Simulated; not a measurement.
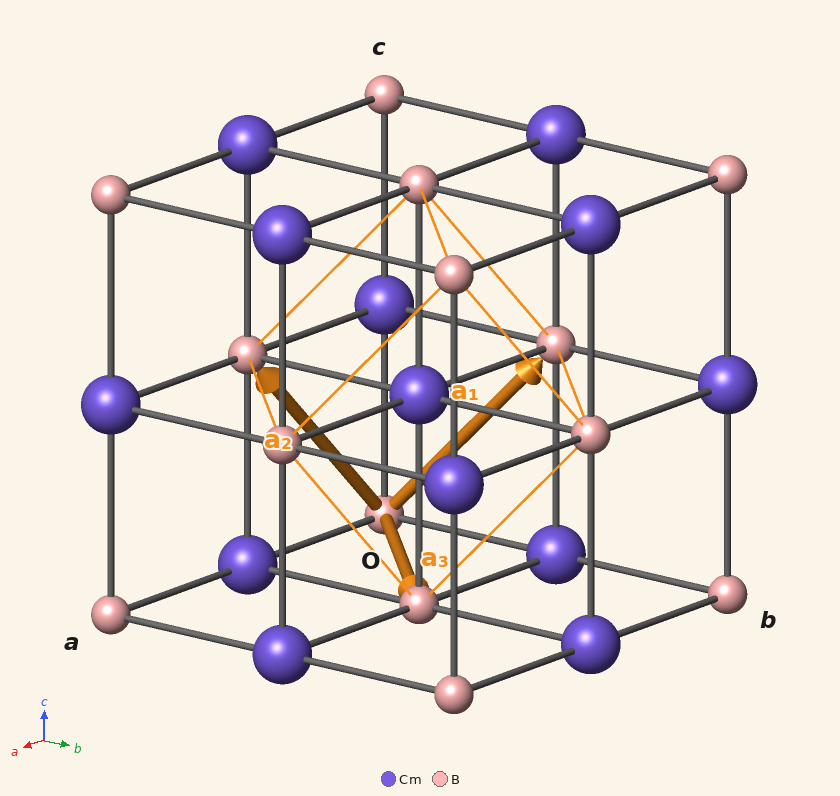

Crystal: CmB, the input geometry of an electronic-structure calculation (not necessarily at equilibrium); the starting structure was generated, so it need not be a known form of this composition. The conventional cell (thin) and a primitive cell (coloured, vectors a₁, a₂, a₃). Geometry calculated from the standardised cell; symmetry tolerance 0.002 Å.

a = 5.663 Å, b = 5.663 Å, c = 5.663 Å, α = 90.00°, β = 90.00°, γ = 90.00°.

### What is the centring, and how are the primitive vectors built?

F, face-centred cubic, with lattice points at (0, 0, 0), (1/2, 1/2, 0), (1/2, 0, 1/2), (0, 1/2, 1/2). a₁ = 1/2 b + 1/2 c; a₂ = 1/2 a + 1/2 c; a₃ = 1/2 a + 1/2 b.

### Give the primitive cell's size and content.

Edges 4.004, 4.004, 4.004 Å; angles 60.00°, 60.00°, 60.00°; volume 45.39 Å³, 1/4 of the conventional cell; 2 of its 8 atoms.

The PBEsol single point behind this (2 atoms in its input) needed 1.7 s of wall time on 4 threads of Intel Xeon 6975P-C (Granite Rapids), with a peak memory of 0.39 GiB. The host was shared, so the time is rough. The program was a development build.
